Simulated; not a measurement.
Input file:

```
crystal:
  periodic: [false, false, false]
  atoms:
    - {symbol: C, position_ang: [-0.022228, -0.093388, -2.172960]}
    - {symbol: N, position_ang: [-0.033038, -0.138864, -3.318358]}
    - {symbol: H, position_ang: [-0.011886, -0.049896, -1.097435]}
    - {symbol: C, position_ang: [0.022647, 0.095155, 2.221068]}
    - {symbol: N, position_ang: [0.010225, 0.043013, 1.078536]}
    - {symbol: H, position_ang: [0.034279, 0.143981, 3.289249]}
basis:
  gaussian: {orbitals: "def2-TZVPPD.json"}
hamiltonian: {xc: pbe0, dispersion: d4}
output: {orbitals: {seedname: orbitals}}
```

Launched as:

```sh
dft run in.yaml --threads 2 --pin off --events-out ev --progress --plain --max-ram 5222MiB
```

Geometry: PBE0-D4/def2-TZVP.

These are results of RKS PBE0-D4/def2-TZVPPD, not measurements.

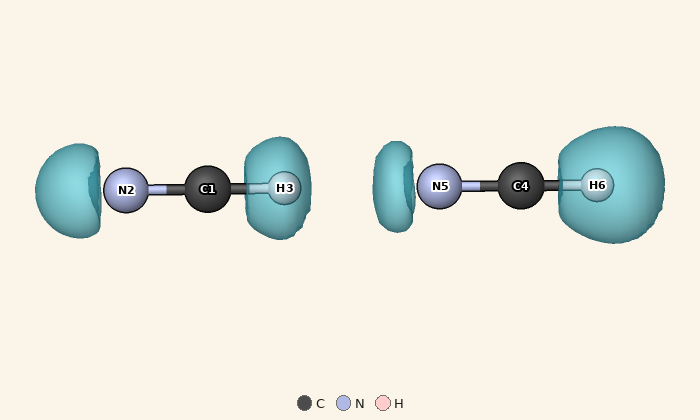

HCN···HCN (SMILES C#N.C#N). Isosurface of the electron localisation function at 0.9 (cyan), seen from one side. Core shells and regions of very low density are left out.

Question: Where are the electrons localised?

Answer: At this value the surface marks out two regions around hydrogen nuclei and two lobes on N, pointing away from the bonds (lone pairs). Profiles from the grid: N5···H3 (2.18 Å): the ELF dips to about 0.05 between them. C–N (1.14 Å): the ELF peaks at about 0.85 between the atoms (a multiple bond).

Cost: the PBE0-D4/def2-TZVPPD run behind this (6 atoms in its input) took 2.7 s (wall time) on 2 threads of Intel Xeon Platinum 8259CL. The host was shared with other jobs. The program was a development build.
